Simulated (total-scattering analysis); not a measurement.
# The fcc solid solution Cu₀.₅₃Ni₀.₄₇ on heating

500 atoms of the fcc solid solution Cu₀.₅₃Ni₀.₄₇ were heated step by step at zero pressure. The method: classical molecular dynamics, EAM Cu-Ni potential (Onat and Durukanoglu, J. Phys.: Condens. Matter 26, 035404 (2014)). Each point is an average over 5.2 ps; the energy holds the mean potential energy and 3/2 kT of motion.

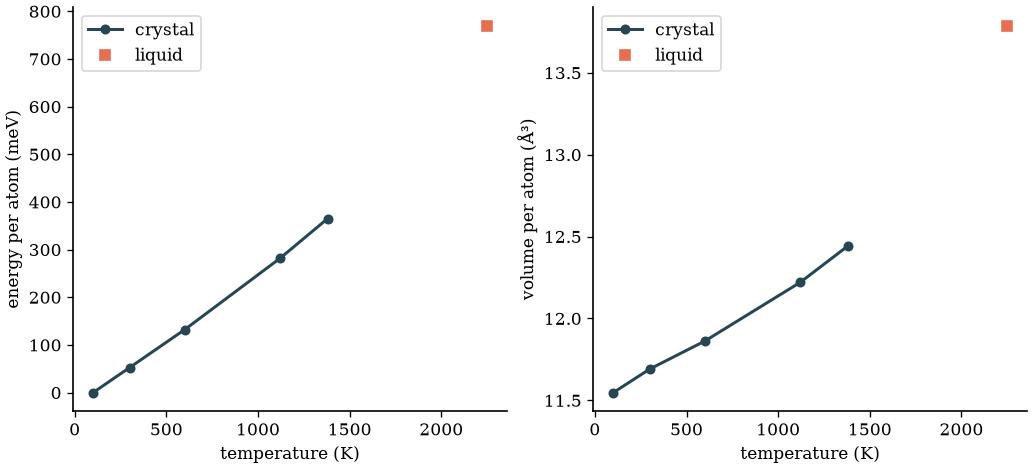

In the crystal the energy rises in a line that grows steeper with temperature. Up to 600 K its slope is 3.07 k per atom (k is Boltzmann's constant). Classical mechanics gives 3 k for atoms on harmonic springs, half in motion and half in the springs: the rule of Dulong and Petit. Quantum effects, which this run leaves out, would lower it at low temperature. The volume per atom grows with it. A straight line up to 600 K means a linear expansion coefficient of 18 × 10⁻⁶ per K (a third of the relative slope of the volume). That is this potential's value, not a measured one. The crystal still holds at 1380 K, and the run at 2250 K is liquid. The melting point can't be read off from that: a small perfect crystal without a surface overheats, so it may even lie below 1380 K.

| T (K) | state | energy from the first point (meV/atom) | volume (Å³/atom) |
| --- | --- | --- | --- |
| 100 | crystal | 0.0 | 11.547 |
| 300 | crystal | 52.8 | 11.692 |
| 600 | crystal | 132.2 | 11.862 |
| 1120 | crystal | 281.8 | 12.220 |
| 1380 | crystal | 365.3 | 12.442 |
| 2250 | liquid | 769.9 | 13.787 |

Values given without a source come from calculations.

Run time: 20 s on 1 thread of AMD EPYC 9R45 (Zen 5), shared host (LAMMPS, dynamics of 29416 steps in all, Cu53Ni47, 500 atoms).
